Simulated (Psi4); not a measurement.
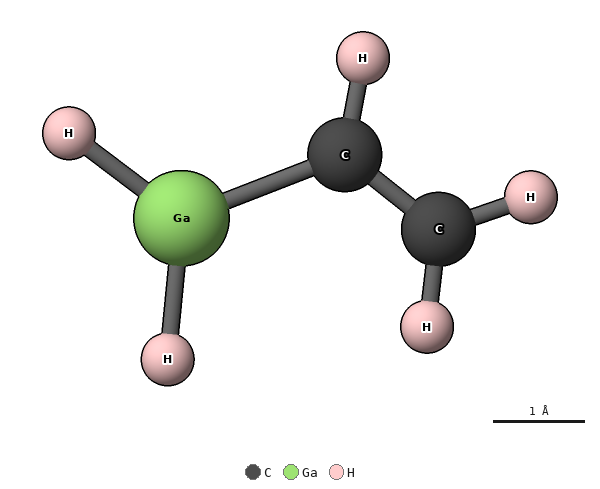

**Figure 1.** The structure (ball-and-stick view, seen on its broad side). Sticks mark near contacts.

## C2H5Ga: single-point calculation

The run: single-point calculation of C2H5Ga, SMILES C=[CH][GaH2]. Method and program: MP2/def2-QZVPP, RHF (Psi4 1.11).

The geometry was optimised with PBE0/def2-TZVP.

The input (calc.py):
```python
import psi4

psi4.set_memory('3300 MB')
psi4.set_num_threads(2)
psi4.set_output_file('psi4.out', False)

m = psi4.geometry("""
0 1
C
C 1 1.333939
Ga 2 1.949959 1 120.53257
H 1 1.087669 2 121.72991 3 0.01381
H 1 1.088497 4 115.62147 2 179.99985
H 2 1.088699 1 117.67498 4 179.99781
H 3 1.571894 2 116.6281 6 179.98882
H 3 1.569037 7 121.43248 4 -179.96232
units angstrom
symmetry c1
""")

psi4.set_options({
    'basis': 'def2-QZVPP',
    'reference': 'rhf',
    'scf_type': 'df',
    'num_frozen_docc': 11,
})

e, wfn = psi4.energy('mp2', molecule=m, return_wfn=True)
print('E =', round(e, 9))
```

Run on 2 threads of Intel Xeon @ 2.50GHz (Skylake/Cascade Lake), 189 GiB of memory available, shared host.

Command:
```bash
python calc.py
```

What the program printed:
```
Psi4 1.11 release

   => Loading Basis Set <=

    Name: DEF2-QZVPP
    Role: ORBITAL
    Keyword: BASIS

         ---------------------------------------------------------
                                   SCF
                              RHF Reference
                        2 Threads,   3147 MiB Core
         ---------------------------------------------------------

  ==> Geometry <==

    Molecular point group: c1
    Full point group: C1

    Geometry (in Angstrom), charge = 0, multiplicity = 1:

       Center              X                  Y                   Z               Mass
    ------------   -----------------  -----------------  -----------------  -----------------
         C           -0.000007571554     1.220421147801    -1.861106449631    12.000000000000
         C           -0.000007571554     1.220421147801    -0.527167449631    12.000000000000
         GA          -0.000007571554    -0.459157530109     0.463466471852    68.925573500000
         H           -0.000230548951     0.295318791642    -2.433128682128     1.007825032230
         H            0.000215904034     2.136930047712    -2.448334774434     1.007825032230
         H            0.000261669371     2.184569165946    -0.021515356570     1.007825032230
         H           -0.000690608058    -1.779854227796    -0.388948047861     1.007825032230
         H            0.001141711743    -0.497680204500     2.032030079129     1.007825032230

  Running in c1 symmetry.

  Rotational constants: A =      1.27243  B =      0.13379  C =      0.12106 [cm^-1]
  Rotational constants: A =  38146.45133  B =   4011.00559  C =   3629.38478 [MHz]
  Nuclear repulsion =  154.493933741623806

  Charge       = 0
  Multiplicity = 1
  Electrons    = 48
  Nalpha       = 24
  Nbeta        = 24

  ==> Algorithm <==

  SCF Algorithm Type is DF.
  DIIS enabled.
  MOM disabled.
  Fractional occupation disabled.
  Guess Type is SAD.
  Energy threshold   = 1.00e-08
  Density threshold  = 1.00e-08
  Integral threshold = 1.00e-12

  ==> Primary Basis <==

  Basis Set: DEF2-QZVPP
    Blend: DEF2-QZVPP
    Number of shells: 111
    Number of basis functions: 353
    Number of Cartesian functions: 430
    Spherical Harmonics?: true
    Max angular momentum: 4

   => Loading Basis Set <=

    Name: (DEF2-QZVPP AUX)
    Role: JKFIT
    Keyword: DF_BASIS_SCF

  ==> Integral Setup <==

  DFHelper Memory: AOs need 0.468 GiB; user supplied 2.305 GiB.
  SCF_SUBTYPE=INCORE selected. In-core MEM_DF algorithm will be used.
  Using in-core AOs.

  ==> MemDFJK: Density-Fitted J/K Matrices <==

    J tasked:                   Yes
    K tasked:                   Yes
    wK tasked:                   No
    Memory [MiB]:              2360
    Algorithm:                 Core
    Schwarz Cutoff:           1E-12
    Mask sparsity (%):       7.7699
    Fitting Condition:        1E-10

   => Auxiliary Basis Set <=

  Basis Set: (DEF2-QZVPP AUX)
    Blend: DEF2-UNIVERSAL-JKFIT
    Number of shells: 140
    Number of basis functions: 506
    Number of Cartesian functions: 649
    Spherical Harmonics?: true
    Max angular momentum: 5

  Minimum eigenvalue in the overlap matrix is 7.5052157262E-05.
  Reciprocal condition number of the overlap matrix is 8.4262415212E-06.
    Using symmetric orthogonalization.

  ==> Pre-Iterations <==

  SCF Guess: Superposition of Atomic Densities via on-the-fly atomic UHF (no occupation information).

   -------------------------
    Irrep   Nso     Nmo
   -------------------------
     A        353     353
   -------------------------
    Total     353     353
   -------------------------

  ==> Iterations <==

                           Total Energy        Delta E     RMS |[F,P]|

   @DF-RHF iter SAD: -1997.24084888871539   -1.99724e+03   0.00000e+00
   @DF-RHF iter   1: -2000.03769839648476   -2.79685e+00   9.81780e-03 DIIS/ADIIS
   @DF-RHF iter   2: -1997.77688241078295    2.26082e+00   1.55623e-02 DIIS/ADIIS
   @DF-RHF iter   3: -2001.90802239533650   -4.13114e+00   4.41816e-04 DIIS/ADIIS
   @DF-RHF iter   4: -2001.92344761368690   -1.54252e-02   1.14511e-04 DIIS/ADIIS
   @DF-RHF iter   5: -2001.92453014873013   -1.08254e-03   4.01230e-05 DIIS
   @DF-RHF iter   6: -2001.92465267537386   -1.22527e-04   1.42559e-05 DIIS
   @DF-RHF iter   7: -2001.92466730952265   -1.46341e-05   2.59387e-06 DIIS
   @DF-RHF iter   8: -2001.92466835154664   -1.04202e-06   1.45787e-06 DIIS
   @DF-RHF iter   9: -2001.92466863366462   -2.82118e-07   4.39176e-07 DIIS
   @DF-RHF iter  10: -2001.92466867553549   -4.18709e-08   1.28920e-07 DIIS
   @DF-RHF iter  11: -2001.92466867851863   -2.98314e-09   3.92733e-08 DIIS
   @DF-RHF iter  12: -2001.92466867877147   -2.52840e-10   1.02741e-08 DIIS
   @DF-RHF iter  13: -2001.92466867879489   -2.34195e-11   2.32697e-09 DIIS
  Energy and wave function converged.

  ==> Post-Iterations <==

    Orbital Energies [Eh]
    ---------------------

    Doubly Occupied:

       1A   -378.800033     2A    -48.152465     3A    -42.481613
       4A    -42.478282     5A    -42.477978     6A    -11.241409
       7A    -11.215889     8A     -6.380933     9A     -4.477149
      10A     -4.470627    11A     -4.470095    12A     -1.190938
      13A     -1.185996    14A     -1.185791    15A     -1.181966
      16A     -1.180469    17A     -1.026985    18A     -0.772482
      19A     -0.637420    20A     -0.587203    21A     -0.537823
      22A     -0.422253    23A     -0.408403    24A     -0.381364

    Virtual:

      25A      0.036531    26A      0.093758    27A      0.105429
      28A      0.118585    29A      0.122862    30A      0.135375
      31A      0.159985    32A      0.171258    33A      0.200511
      34A      0.208556    35A      0.217043    36A      0.237007
      37A      0.244154    38A      0.273026    39A      0.280680
      40A      0.320195    41A      0.336852    42A      0.338825
      43A      0.352355    44A      0.356485    45A      0.368270
      46A      0.401144    47A      0.432671    48A      0.439523
      49A      0.479693    50A      0.499872    51A      0.514674
      52A      0.531119    53A      0.567796    54A      0.572505
      55A      0.582811    56A      0.625501    57A      0.626918
      58A      0.678719    59A      0.703441    60A      0.726025
      61A      0.742514    62A      0.744046    63A      0.774382
      64A      0.784822    65A      0.823800    66A      0.834495
      67A      0.852069    68A      0.865556    69A      0.876590
      70A      0.888106    71A      0.908892    72A      0.915380
      73A      0.926876    74A      0.937833    75A      0.940956
      76A      0.956822    77A      0.965265    78A      0.967276
      79A      1.006477    80A      1.032283    81A      1.035124
      82A      1.064834    83A      1.078025    84A      1.079989
      85A      1.096343    86A      1.123842    87A      1.145274
      88A      1.150330    89A      1.153345    90A      1.186319
      91A      1.244677    92A      1.258980    93A      1.313759
      94A      1.321026    95A      1.340752    96A      1.384528
      97A      1.388489    98A      1.399459    99A      1.481403
     100A      1.521275   101A      1.534786   102A      1.550753
     103A      1.633138   104A      1.658623   105A      1.719694
     106A      1.794528   107A      1.825067   108A      1.851289
     109A      1.851453   110A      1.864449   111A      1.906496
     112A      1.963439   113A      2.000032   114A      2.012046
     115A      2.016857   116A      2.019070   117A      2.083067
     118A      2.087694   119A      2.092746   120A      2.117810
     121A      2.120113   122A      2.145854   123A      2.151030
     124A      2.152676   125A      2.172423   126A      2.186785
     127A      2.203230   128A      2.211793   129A      2.212118
     130A      2.251802   131A      2.279640   132A      2.343463
     133A      2.356253   134A      2.359103   135A      2.390936
     136A      2.406005   137A      2.409015   138A      2.422502
     139A      2.437242   140A      2.455504   141A      2.502079
     142A      2.568329   143A      2.586137   144A      2.637743
     145A      2.640484   146A      2.656273   147A      2.676853
     148A      2.697834   149A      2.739126   150A      2.762836
     151A      2.769591   152A      2.792894   153A      2.801246
     154A      2.808642   155A      2.832806   156A      2.842817
     157A      2.861652   158A      2.867099   159A      2.881541
     160A      2.909867   161A      2.933315   162A      2.981994
     163A      3.008661   164A      3.025338   165A      3.051939
     166A      3.072961   167A      3.127940   168A      3.150766
     169A      3.168382   170A      3.234043   171A      3.243713
     172A      3.295209   173A      3.310019   174A      3.312365
     175A      3.333225   176A      3.380279   177A      3.457805
     178A      3.476893   179A      3.480842   180A      3.543539
     181A      3.581361   182A      3.647920   183A      3.680366
     184A      3.714751   185A      3.772723   186A      3.774508
     187A      3.799406   188A      3.845871   189A      3.906628
     190A      3.912917   191A      3.956239   192A      4.102426
     193A      4.122234   194A      4.149055   195A      4.249313
     196A      4.307152   197A      4.502950   198A      4.561982
     199A      4.822127   200A      5.014687   201A      5.239810
     202A      5.301770   203A      5.338005   204A      5.358198
     205A      5.419013   206A      5.462450   207A      5.534827
     208A      5.665784   209A      5.679841   210A      5.788152
     211A      5.843563   212A      5.870305   213A      5.922076
     214A      5.950530   215A      5.976058   216A      6.021048
     217A      6.088566   218A      6.125877   219A      6.140031
     220A      6.161956   221A      6.165219   222A      6.198681
     223A      6.198783   224A      6.217850   225A      6.224482
     226A      6.246662   227A      6.262552   228A      6.285672
     229A      6.323011   230A      6.356977   231A      6.357132
     232A      6.389570   233A      6.426764   234A      6.442987
     235A      6.455268   236A      6.511568   237A      6.524263
     238A      6.555414   239A      6.570440   240A      6.579053
     241A      6.584923   242A      6.605149   243A      6.612572
     244A      6.618087   245A      6.635466   246A      6.674450
     247A      6.696320   248A      6.708710   249A      6.769355
     250A      6.811063   251A      6.841588   252A      6.859346
     253A      6.892849   254A      6.913520   255A      6.952966
     256A      6.972589   257A      6.994045   258A      7.039969
     259A      7.043120   260A      7.084832   261A      7.214609
     262A      7.224213   263A      7.230465   264A      7.246794
     265A      7.278661   266A      7.395991   267A      7.412985
     268A      7.435866   269A      7.470417   270A      7.602853
     271A      7.670764   272A      7.709562   273A      7.741560
     274A      7.815884   275A      7.831358   276A      7.886257
     277A      7.891912   278A      7.919941   279A      7.953705
     280A      7.986096   281A      8.013877   282A      8.037399
     283A      8.150896   284A      8.176655   285A      8.179032
     286A      8.215385   287A      8.261803   288A      8.293975
     289A      8.313450   290A      8.399434   291A      8.404029
     292A      8.446350   293A      8.447719   294A      8.482734
     295A      8.506511   296A      8.520549   297A      8.528604
     298A      8.562004   299A      8.584992   300A      8.598454
     301A      8.643052   302A      8.717634   303A      8.754473
     304A      8.765576   305A      8.837843   306A      8.902209
     307A      8.915006   308A      8.923430   309A      8.947240
     310A      9.037605   311A      9.047144   312A      9.100070
     313A      9.110232   314A      9.196555   315A      9.292132
     316A      9.358186   317A      9.381356   318A      9.404320
     319A      9.429331   320A      9.487328   321A      9.612160
     322A      9.965548   323A     10.090549   324A     10.105225
     325A     10.156054   326A     10.281997   327A     10.322153
     328A     10.461943   329A     10.642846   330A     11.011893
     331A     11.271319   332A     11.301666   333A     12.140325
     334A     13.057260   335A     13.423591   336A     17.367599
     337A     22.583480   338A     22.588610   339A     22.602813
     340A     22.604926   341A     22.618248   342A     22.792007
     343A     22.852841   344A     29.163780   345A     30.011417
     346A     56.271964   347A    149.698027   348A    150.565055
     349A    181.092472   350A    184.912663   351A    185.252825
     352A    186.181478   353A   1135.596175

    Final Occupation by Irrep:
              A
    DOCC [    24 ]
    NA   [    24 ]
    NB   [    24 ]

  @DF-RHF Final Energy: -2001.92466867879489

   => Energetics <=

    Nuclear Repulsion Energy =            154.4939337416238061
    One-Electron Energy =               -3098.1460781409446099
    Two-Electron Energy =                 941.7274757205257174
    Total Energy =                      -2001.9246686787948875

Computation Completed

Properties will be evaluated at   0.000000,   0.000000,   0.000000 [a0]

Properties computed using the SCF density matrix

 Multipole Moments:

 ------------------------------------------------------------------------------------
     Multipole            Electronic (a.u.)      Nuclear  (a.u.)        Total (a.u.)
 ------------------------------------------------------------------------------------

 L = 1.  Multiply by 2.5417464519 to convert [e a0] to [Debye]
 Dipole X            :         -0.0009013            0.0007040           -0.0001972
 Dipole Y            :         -4.9588561            5.1976046            0.2387485
 Dipole Z            :          5.9124562           -6.0888479           -0.1763917
 Magnitude           :                                                    0.2968416

 ------------------------------------------------------------------------------------

	total time  =         47 seconds =       0.78 minutes

  //>>>>>>>>>>>>>>>>>>>>>>>>>>>>>>>>>>>//
  //               DFMP2               //
  //<<<<<<<<<<<<<<<<<<<<<<<<<<<<<<<<<<<//

   => Loading Basis Set <=

    Name: (DEF2-QZVPP AUX)
    Role: RIFIT
    Keyword: DF_BASIS_MP2

	 --------------------------------------------------------
	                          DF-MP2
	      2nd-Order Density-Fitted Moller-Plesset Theory
	              RMP2 Wavefunction,   2 Threads

	 --------------------------------------------------------

   => Auxiliary Basis Set <=

  Basis Set: (DEF2-QZVPP AUX)
    Blend: DEF2-QZVPP-RI
    Number of shells: 204
    Number of basis functions: 860
    Number of Cartesian functions: 1180
    Spherical Harmonics?: true
    Max angular momentum: 6

	 --------------------------------------------------------
	                 NBF =   353, NAUX =   860
	 --------------------------------------------------------
	   CLASS    FOCC     OCC    AOCC    AVIR     VIR    FVIR
	   PAIRS      11      24      13     329     329       0
	 --------------------------------------------------------

	-----------------------------------------------------------
	 ==================> DF-MP2 Energies <====================
	-----------------------------------------------------------
	 Reference Energy          =   -2001.9246686787948875 [Eh]
	 Singles Energy            =      -0.0000000000000000 [Eh]
	 Same-Spin Energy          =      -0.2356527232024325 [Eh]
	 Opposite-Spin Energy      =      -0.5911121889682012 [Eh]
	 Correlation Energy        =      -0.8267649121706336 [Eh]
	 Total Energy              =   -2002.7514335909654619 [Eh]
	-----------------------------------------------------------
	 ================> DF-SCS-MP2 Energies <==================
	-----------------------------------------------------------
	 SCS Same-Spin Scale       =       0.3333333333333333 [-]
	 SCS Opposite-Spin Scale   =       1.2000000000000000 [-]
	 SCS Same-Spin Energy      =      -0.0785509077341442 [Eh]
	 SCS Opposite-Spin Energy  =      -0.7093346267618413 [Eh]
	 SCS Correlation Energy    =      -0.7878855344959855 [Eh]
	 SCS Total Energy          =   -2002.7125542132907867 [Eh]
	-----------------------------------------------------------

	total time  =         15 seconds =       0.25 minutes
```

Standard output:
```
E = -2002.751433591
```

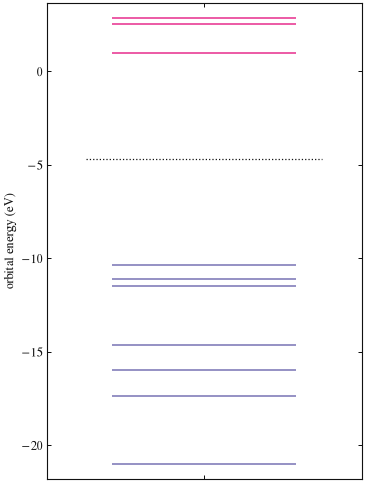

**Figure 2.** Orbital energies near the frontier (SCF reference); the dotted line parts filled from empty levels, and levels within 0.02 eV of each other stand side by side. Highest filled −10.38 eV, lowest empty 0.99 eV, 11.37 eV apart.

Key numbers:

| quantity | value |
| --- | --- |
| outcome | converged |
| total energy | −2002.751434 hartree |
| SCF energy | −2001.924669 hartree |
| MP2 energy | −2002.751434 hartree |
| correlation energy | −0.826765 hartree |
| basis functions | 353 |
| HOMO of the SCF reference | −10.38 eV |
| LUMO of the SCF reference | 0.99 eV |
| wall time | 67 s (CPU time 55 s) |
| peak memory | 1.2 GiB |
